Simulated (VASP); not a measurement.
# CaO (Lime): convergence with the plane-wave cutoff and smearing

How sensitive are energy, pressure and forces of CaO (Lime) to the plane-wave cutoff and smearing? The atoms are off their equilibrium sites, so that forces can be compared too. The series runs use LDA. The plane-wave cutoff tried: ENCUT = 240; ENCUT = 300; ENCUT = 360; ENCUT = 400; ENCUT = 460; ENCUT = 520; ENCUT = 640; ENCUT = 800. The smearing tried: ISMEAR = -1, SIGMA = 0.01; ISMEAR = -1, SIGMA = 0.05; ISMEAR = -1, SIGMA = 0.1; ISMEAR = -1, SIGMA = 0.2; ISMEAR = -1, SIGMA = 0.5; ISMEAR = 1, SIGMA = 0.01; ISMEAR = 1, SIGMA = 0.05; ISMEAR = 1, SIGMA = 0.1; ISMEAR = 1, SIGMA = 0.2; ISMEAR = 1, SIGMA = 0.5; ISMEAR = -5. The atoms of the start are displaced at random from the sites of a Fm-3m cell.

Method: LDA; plane waves and PAW (Ca_sv, O), in VASP 6.6.1.

## (1) Set-up

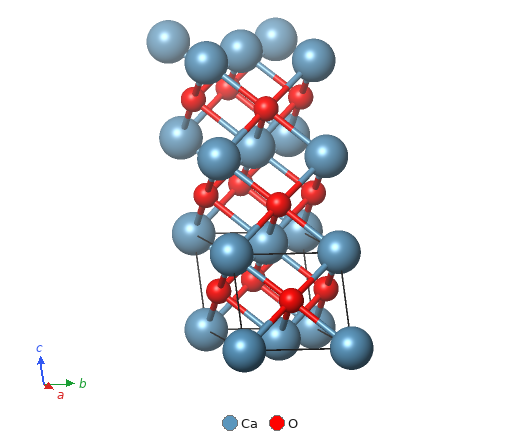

The starting structure, seen slightly off an axis (calcium blue, oxygen red). 1×1×3 cells are drawn. This picture shows the conventional cell, with its axes. Some periodic images of atoms are drawn too.

As a file:

```
Ca O
1.0
     0.00000    2.40650    2.40650
     2.40650    0.00000    2.40650
     2.40650    2.40650    0.00000
Ca O
1 1
Cartesian
  0.0110 0.0246 -0.0282
  2.4448 2.4209 2.4010
```

## (2) Plane-wave cutoff: ENCUT = 240

The basis grows with ENCUT, and energy and stress both move with it. LDA, the lowest rung, knows the local density alone.

Contents of INCAR:

```
SYSTEM = CaO
PREC = Accurate
ENCUT = 240
EDIFF = 1E-06
NELM = 100
ISMEAR = -1
SIGMA = 0.05
LREAL = .FALSE.
ALGO = Normal
GGA = CA
NBANDS = 14
LORBIT = 11
LWAVE = .FALSE.
LCHARG = .FALSE.
KPAR = 2
ISIF = 2
```

Contents of POSCAR:

```
CaO
1.0
    0.0000000000      2.4065000000      2.4065000000
    2.4065000000      0.0000000000      2.4065000000
    2.4065000000      2.4065000000      0.0000000000
Ca O
1 1
Direct
   -0.0030480000     -0.0086820000      0.0132500000
    0.4938910000      0.5038290000      0.5120960000
```

Contents of KPOINTS:

```
Automatic mesh
0
Gamma
8 8 8
0 0 0
```

PAW data sets: Ca_sv and O (PBE family, release 64).

Started as:

```sh
> mpirun -np 2 vasp_std
```

What it wrote:

```text
[banner, memory and clock lines left out]
running    2 mpi-ranks, on    1 nodes
 distrk:  each k-point on    1 cores,    2 groups
 distr:  one band on    1 cores,    1 groups

 POSCAR found type information on POSCAR CaO
 POSCAR found :  2 types and       2 ions
|                                                                             |
|               ----> ADVICE to this user running VASP <----                  |
|                                                                             |
|     You enforced a specific xc type in the INCAR file but a different       |
|     [... a line on the potential file left out ...]
|     I HOPE YOU KNOW WHAT YOU ARE DOING!                                     |
|                                                                             |

 LDA part: xc-table for (Slater(with rela. corr.)+CA(PZ))
 , standard interpolation
 POSCAR, INCAR and KPOINTS ok, starting setup
 FFT: planning ... GRIDC
 FFT: planning ... GRID_SOFT
 FFT: planning ... GRID
 WAVECAR not read
 entering main loop
       N       E                     dE             d eps       ncg     rms          rms(c)
DAV:   1     0.716766203656E+02    0.71677E+02   -0.52849E+03  7470   0.659E+02
DAV:   2    -0.127224044158E+02   -0.84399E+02   -0.80130E+02  9480   0.216E+02
DAV:   3    -0.153217835139E+02   -0.25994E+01   -0.25904E+01  7936   0.389E+01
DAV:   4    -0.153866257963E+02   -0.64842E-01   -0.64812E-01 10528   0.569E+00
DAV:   5    -0.153882020367E+02   -0.15762E-02   -0.15762E-02  8386   0.681E-01    0.681E+00
DAV:   6    -0.146357975861E+02    0.75240E+00   -0.10498E+00  8026   0.117E+01    0.395E+00
DAV:   7    -0.145140534013E+02    0.12174E+00   -0.14133E-01  9154   0.289E+00    0.200E+00
DAV:   8    -0.144634652393E+02    0.50588E-01   -0.41254E-02  8948   0.192E+00    0.109E-01
DAV:   9    -0.144638012707E+02   -0.33603E-03   -0.26660E-03 10762   0.317E-01    0.759E-02
DAV:  10    -0.144638979770E+02   -0.96706E-04   -0.20995E-04  9440   0.194E-01    0.170E-02
DAV:  11    -0.144638919605E+02    0.60166E-05   -0.20739E-05  7712   0.659E-02    0.929E-03
DAV:  12    -0.144638910826E+02    0.87782E-06   -0.11890E-06  6884   0.105E-02
   1 F= -.14463891E+02 E0= -.14463891E+02  d E =-.147267E-10
```

The job ended after 18 s (2 MPI ranks of AMD EPYC 7R43, shared host; peak memory 0.21 GiB; 36 s of CPU time).

The logs omit lines about the potential files and the build; timing stands in the text.

From OUTCAR (step 2):

```text
ion  position               nearest neighbor table
   1  0.997  0.991  0.013-   2 2.38   2 2.38   2 2.40   2 2.42   2 2.43   2 2.43
   2  0.494  0.504  0.512-   1 2.38   1 2.38   1 2.40   1 2.42   1 2.43   1 2.43

  LATTYP: Found a face centered cubic cell.
 ALAT       =     4.8130000000

 Subroutine GETGRP returns: Found  1 space group operations
 (whereof  1 operations were pure point group operations)

The static configuration has the point symmetry C_1 .

 Found    260 irreducible k-points:

   k-points           NKPTS =    260   k-points in BZ     NKDIM =    260   number of bands    NBANDS=     14

   dimension x,y,z NGX =    18 NGY =   18 NGZ =   18
   dimension x,y,z NGXF=    36 NGYF=   36 NGZF=   36

   ENCUT  =  240.0 eV  17.64 Ry    4.20 a.u.   4.30  4.30  4.30*2*pi/ulx,y,z

   NELECT =      16.0000    total number of electrons

 k-points in reciprocal lattice and weights: Automatic mesh
   0.00000000  0.00000000  0.00000000       0.002
   0.12500000  0.00000000  0.00000000       0.004
   0.00000000  0.12500000  0.00000000       0.004
   0.00000000  0.00000000  0.12500000       0.004
   0.12500000  0.12500000  0.12500000       0.004
   0.25000000  0.00000000  0.00000000       0.004
   0.00000000  0.25000000  0.00000000       0.004
   0.00000000  0.00000000  0.25000000       0.004
   0.25000000  0.25000000  0.25000000       0.004
[...]
0.25000000 -0.25000000  0.50000000       0.004
   0.50000000  0.25000000 -0.25000000       0.004

 average (electrostatic) potential at core
       1 -43.7832       2 -72.5060

 E-fermi :   2.7961

 k-point     1 :       0.0000    0.0000    0.0000
  band No.  band energies     occupation
    ...
      4     -16.1937      2.00000
      5     -13.9235      2.00000
      6       1.6349      2.00000
      7       1.6352      2.00000
      8       1.6356      2.00000
      9       6.3429      0.00000
     10       8.0437      0.00000
     11       8.0477      0.00000
     12       8.0514      0.00000
     13       9.6041      0.00000
    ...

 k-point     2 :       0.1250    0.0000    0.0000
  band No.  band energies     occupation
    ...
      4     -16.2019      2.00000
      5     -13.6374      2.00000
      6       1.3412      2.00000
      7       1.5119      2.00000
      8       1.5210      2.00000
      9       7.0967      0.00000
     10       8.0238      0.00000
     11       8.3153      0.00000
     12       8.3229      0.00000
     13       9.9835      0.00000
    ...

 k-point     3 :       0.0000    0.1250    0.0000
  band No.  band energies     occupation
    ...
      4     -16.2019      2.00000
      5     -13.6379      2.00000
      6       1.3480      2.00000
      7       1.5115      2.00000
      8       1.5126      2.00000
      9       7.0954      0.00000
     10       8.0366      0.00000
     11       8.3148      0.00000
     12       8.3185      0.00000
     13       9.9825      0.00000
    ...

  Total      -13.2166667    -13.2283602    -13.2209366      0.0001012      0.0004785     -0.0003603
  in kB     -759.7048986   -760.3770506   -759.9503356      0.0058155      0.0275031     -0.0207117
  external PRESSURE =    -760.0107616 kB  Pullay stress =       0.0000000 kB

  energy-cutoff  :      240.00
  volume of cell :       27.87
      direct lattice vectors                 reciprocal lattice vectors
     0.000000000  2.406500000  2.406500000    -0.207770621  0.207770621  0.207770621
     2.406500000  0.000000000  2.406500000     0.207770621 -0.207770621  0.207770621
     2.406500000  2.406500000  0.000000000     0.207770621  0.207770621 -0.207770621

 POSITION                                       TOTAL-FORCE (eV/Angst)
 -----------------------------------------------------------------------------------
      2.41749      2.43105      4.78477         0.073575     -0.027198      0.060839
      2.44482      2.42091      2.40101        -0.073575      0.027198     -0.060839
 -----------------------------------------------------------------------------------
    total drift:                               -0.001050      0.000474     -0.000238

  FREE ENERGIE OF THE ION-ELECTRON SYSTEM (eV)
  ---------------------------------------------------
  free  energy   TOTEN  =       -14.4638910826 eV

  energy  without entropy=      -14.4638910826  energy(sigma->0) =      -14.46389108

 total charge
# of ion       s       p       d       tot
------------------------------------------
    1        2.036   5.869   0.310   8.214
    2        1.745   3.547   0.000   5.292
--------------------------------------------------
tot          3.780   9.416   0.310  13.506

[... 3 further parts left out ...]
```

The gap is read on the k-mesh alone, so it is an upper bound where the band edges lie off the mesh. The PAW data sets were made with PBE, though LDA sets exist; this is a small mismatch.

This step gave:

| Quantity | Value |
| --- | --- |
| SCF cycles | 12 |
| electrons | 16 |
| bands | 14 |
| irreducible k-points | 260 |
| symmetry operations | 1 |
| free energy (TOTEN) | -14.46 eV |
| Fermi energy | 2.796 eV |
| pressure | -76.00 GPa |
| metallic | no |
| valence top at k | 0.125, 0.125, 0 |
| conduction bottom at k | 0, 0.5, 0.5 |
| least direct gap at k | 0, 0.5, 0.5 |
| gap on the k-mesh | 3.766 eV |
| least direct gap on the k-mesh | 3.846 eV |

The series starts at -7.2319 eV an atom and -76.00 GPa, after 12 cycles in 18 s.

## (3) Plane-wave cutoff: ENCUT = 300

Edit INCAR of step 2 so:

```diff
@@ -2,3 +2,3 @@
 PREC = Accurate
-ENCUT = 240
+ENCUT = 300
 EDIFF = 1E-06
```

POSCAR is that of step 2.

KPOINTS is that of step 2.

Started as:

```sh
> mpirun -np 2 vasp_std
```

What it wrote:

```text
[banner, memory and clock lines left out]
running    2 mpi-ranks, on    1 nodes
[...]
[... a notice as in an earlier step ...]

 LDA part: xc-table for (Slater(with rela. corr.)+CA(PZ))
 , standard interpolation
 POSCAR, INCAR and KPOINTS ok, starting setup
[...]
entering main loop
       N       E                     dE             d eps       ncg     rms          rms(c)
DAV:   1     0.866340126000E+02    0.86634E+02   -0.60879E+03  7386   0.775E+02
DAV:   2    -0.120972975848E+02   -0.98731E+02   -0.93076E+02  9454   0.240E+02
DAV:   3    -0.155230126571E+02   -0.34257E+01   -0.34114E+01  7922   0.464E+01
DAV:   4    -0.156163233186E+02   -0.93311E-01   -0.93248E-01 10928   0.697E+00
[...]
DAV:  10    -0.143455952291E+02   -0.17676E-03   -0.41179E-04  9020   0.289E-01    0.648E-02
DAV:  11    -0.143455554808E+02    0.39748E-04   -0.53958E-05  7804   0.109E-01    0.835E-03
DAV:  12    -0.143455545877E+02    0.89309E-06   -0.76343E-06  9018   0.349E-02
   1 F= -.14345555E+02 E0= -.14345555E+02  d E =-.550402E-10
```

Run time: 23 s. Hardware: 2 MPI ranks; peak memory 0.24 GiB; 45 s of CPU time.

From OUTCAR (step 3):

```text
  Total       -6.0144088     -6.0295958     -6.0201693      0.0007197      0.0004550     -0.0018690
  in kB     -345.7131766   -346.5861352   -346.0442969      0.0413688      0.0261537     -0.1074305
  external PRESSURE =    -346.1145362 kB  Pullay stress =       0.0000000 kB

 POSITION                                       TOTAL-FORCE (eV/Angst)
 -----------------------------------------------------------------------------------
      2.41749      2.43105      4.78477         0.073416     -0.027110      0.060752
      2.44482      2.42091      2.40101        -0.073416      0.027110     -0.060752
 -----------------------------------------------------------------------------------
    total drift:                               -0.000746      0.000311     -0.000200

  FREE ENERGIE OF THE ION-ELECTRON SYSTEM (eV)
  ---------------------------------------------------
  free  energy   TOTEN  =       -14.3455545877 eV

  energy  without entropy=      -14.3455545876  energy(sigma->0) =      -14.34555459

[... 1 part as in an earlier step ...]

[... 2 further parts left out ...]
[key lines of the parts left out:]
E-fermi :   2.8267
```

Against the run before the energy moves by +59.17 meV an atom and the pressure by +41.39 GPa, after 12 cycles in 23 s.

## (4) Plane-wave cutoff: ENCUT = 360

Edit INCAR of step 3 so:

```diff
@@ -2,3 +2,3 @@
 PREC = Accurate
-ENCUT = 300
+ENCUT = 360
 EDIFF = 1E-06
```

POSCAR is that of step 3.

KPOINTS is that of step 3.

Started as:

```sh
> mpirun -np 2 vasp_std
```

What it wrote:

```text
[... set-up lines as in an earlier step ...]
 entering main loop
       N       E                     dE             d eps       ncg     rms          rms(c)
DAV:   1     0.988309374807E+02    0.98831E+02   -0.67387E+03  7304   0.882E+02
DAV:   2    -0.115696938802E+02   -0.11040E+03   -0.10383E+03  9362   0.262E+02
DAV:   3    -0.156383016752E+02   -0.40686E+01   -0.40480E+01  8030   0.524E+01
DAV:   4    -0.157601873835E+02   -0.12189E+00   -0.12180E+00 11004   0.803E+00
[...]
DAV:  11    -0.142862779258E+02    0.73215E-04   -0.83411E-05  8364   0.138E-01    0.104E-02
DAV:  12    -0.142862769699E+02    0.95586E-06   -0.12506E-05  9838   0.438E-02    0.524E-03
DAV:  13    -0.142862767326E+02    0.23728E-06   -0.87754E-07  5266   0.108E-02
   1 F= -.14286277E+02 E0= -.14286277E+02  d E =-.151103E-10
```

The job ended after 37 s (2 MPI ranks; peak memory 0.28 GiB; 73 s of CPU time).

OUTCAR, selected parts (step 4):

```text
  Total       -2.8106865     -2.8265349     -2.8162581      0.0007355      0.0006465     -0.0018200
  in kB     -161.5605761   -162.4715583   -161.8808365      0.0422780      0.0371604     -0.1046172
  external PRESSURE =    -161.9709903 kB  Pullay stress =       0.0000000 kB

 POSITION                                       TOTAL-FORCE (eV/Angst)
 -----------------------------------------------------------------------------------
      2.41749      2.43105      4.78477         0.076060     -0.028057      0.063169
      2.44482      2.42091      2.40101        -0.076060      0.028057     -0.063169
 -----------------------------------------------------------------------------------
    total drift:                               -0.000047      0.000050     -0.000025

  FREE ENERGIE OF THE ION-ELECTRON SYSTEM (eV)
  ---------------------------------------------------
  free  energy   TOTEN  =       -14.2862767326 eV

  energy  without entropy=      -14.2862767326  energy(sigma->0) =      -14.28627673

[... 1 part as in an earlier step ...]

[... 2 further parts left out ...]
[key lines of the parts left out:]
E-fermi :   2.9598
```

Against the run before the energy moves by +29.64 meV an atom and the pressure by +18.41 GPa, after 13 cycles in 37 s.

## (5) Plane-wave cutoff: ENCUT = 400

Edit INCAR of step 4 so:

```diff
@@ -2,3 +2,3 @@
 PREC = Accurate
-ENCUT = 360
+ENCUT = 400
 EDIFF = 1E-06
```

POSCAR is that of step 4.

KPOINTS is that of step 4.

Started as:

```sh
> mpirun -np 2 vasp_std
```

What it wrote:

```text
[... set-up lines as in an earlier step ...]
 entering main loop
       N       E                     dE             d eps       ncg     rms          rms(c)
DAV:   1     0.105572065882E+03    0.10557E+03   -0.72021E+03  7296   0.958E+02
DAV:   2    -0.111059903362E+02   -0.11668E+03   -0.10927E+03  9186   0.273E+02
DAV:   3    -0.156727095257E+02   -0.45667E+01   -0.45388E+01  8240   0.562E+01
DAV:   4    -0.158094788878E+02   -0.13677E+00   -0.13668E+00 10684   0.869E+00
[...]
DAV:  11    -0.142799905401E+02    0.82630E-04   -0.91211E-05  8274   0.145E-01    0.114E-02
DAV:  12    -0.142799895028E+02    0.10373E-05   -0.14699E-05 10280   0.474E-02    0.611E-03
DAV:  13    -0.142799892189E+02    0.28394E-06   -0.10329E-06  5454   0.118E-02
   1 F= -.14279989E+02 E0= -.14279989E+02  d E =-.155833E-10
```

Run time: 39 s. Hardware: 2 MPI ranks; peak memory 0.3 GiB.

Parts of OUTCAR (step 5):

```text
  Total       -1.8374382     -1.8537830     -1.8431815      0.0007563      0.0006631     -0.0018634
  in kB     -105.6174651   -106.5569767   -105.9475937      0.0434714      0.0381174     -0.1071098
  external PRESSURE =    -106.0406785 kB  Pullay stress =       0.0000000 kB

 POSITION                                       TOTAL-FORCE (eV/Angst)
 -----------------------------------------------------------------------------------
      2.41749      2.43105      4.78477         0.072137     -0.026587      0.059893
      2.44482      2.42091      2.40101        -0.072137      0.026587     -0.059893
 -----------------------------------------------------------------------------------
    total drift:                               -0.000060      0.000056     -0.000035

  FREE ENERGIE OF THE ION-ELECTRON SYSTEM (eV)
  ---------------------------------------------------
  free  energy   TOTEN  =       -14.2799892189 eV

  energy  without entropy=      -14.2799892189  energy(sigma->0) =      -14.27998922

[... 1 part as in an earlier step ...]

[... 2 further parts left out ...]
[key lines of the parts left out:]
E-fermi :   2.9468
```

Against the run before the energy moves by +3.14 meV an atom and the pressure by +5.59 GPa, after 13 cycles in 39 s.

## (6) Plane-wave cutoff: ENCUT = 460

Edit INCAR of step 5 so:

```diff
@@ -2,3 +2,3 @@
 PREC = Accurate
-ENCUT = 400
+ENCUT = 460
 EDIFF = 1E-06
```

POSCAR is that of step 5.

KPOINTS is that of step 5.

Started as:

```sh
> mpirun -np 2 vasp_std
```

What it wrote:

```text
[... set-up lines as in an earlier step ...]
 entering main loop
       N       E                     dE             d eps       ncg     rms          rms(c)
DAV:   1     0.115625077490E+03    0.11563E+03   -0.78167E+03  7294   0.106E+03
DAV:   2    -0.105820706250E+02   -0.12621E+03   -0.11785E+03  9164   0.290E+02
DAV:   3    -0.156728973717E+02   -0.50908E+01   -0.50561E+01  8162   0.604E+01
DAV:   4    -0.158318683092E+02   -0.15897E+00   -0.15884E+00 10922   0.942E+00
[...]
DAV:  11    -0.142738286846E+02    0.88422E-04   -0.96474E-05  8600   0.150E-01    0.120E-02
DAV:  12    -0.142738275108E+02    0.11738E-05   -0.16110E-05 10134   0.499E-02    0.662E-03
DAV:  13    -0.142738272017E+02    0.30909E-06   -0.11783E-06  5600   0.129E-02
   1 F= -.14273827E+02 E0= -.14273827E+02  d E =-.209764E-10
```

Elapsed: 41 s, on 2 MPI ranks; peak memory 0.32 GiB; 79 s of CPU time.

From OUTCAR (step 6):

```text
  Total       -1.2763280     -1.2929019     -1.2821554      0.0007391      0.0006507     -0.0018236
  in kB      -73.3643865    -74.3170651    -73.6993475      0.0424851      0.0374046     -0.1048228
  external PRESSURE =     -73.7935997 kB  Pullay stress =       0.0000000 kB

 POSITION                                       TOTAL-FORCE (eV/Angst)
 -----------------------------------------------------------------------------------
      2.41749      2.43105      4.78477         0.071328     -0.026289      0.059221
      2.44482      2.42091      2.40101        -0.071328      0.026289     -0.059221
 -----------------------------------------------------------------------------------
    total drift:                               -0.000061      0.000057     -0.000036

  FREE ENERGIE OF THE ION-ELECTRON SYSTEM (eV)
  ---------------------------------------------------
  free  energy   TOTEN  =       -14.2738272017 eV

  energy  without entropy=      -14.2738272017  energy(sigma->0) =      -14.27382720

[... 1 part as in an earlier step ...]

[... 2 further parts left out ...]
[key lines of the parts left out:]
E-fermi :   2.9466
```

Against the run before the energy moves by +3.08 meV an atom and the pressure by +3.22 GPa, after 13 cycles in 41 s.

[end of part 1 of 3]

[Lines on the potential files, build, host, timing and source positions are cut from VASP's logs without a mark.]

[Logs are printed without paths, hosts, clocks, repeated set-up lines and the standing remarks that a program may print on its own settings, such as how far it seeks lower states.]

[Hosts, paths, dates, database ids (printed as entryN), source tags and the programs' standing remarks are cut or masked in the printed files.]

[A measured line is paired with the nearest computed mode of its activity, which favours agreement.]

[In band tables of VASP the shares of atoms and orbitals are scaled to a sum of 1 inside the atoms' spheres.]
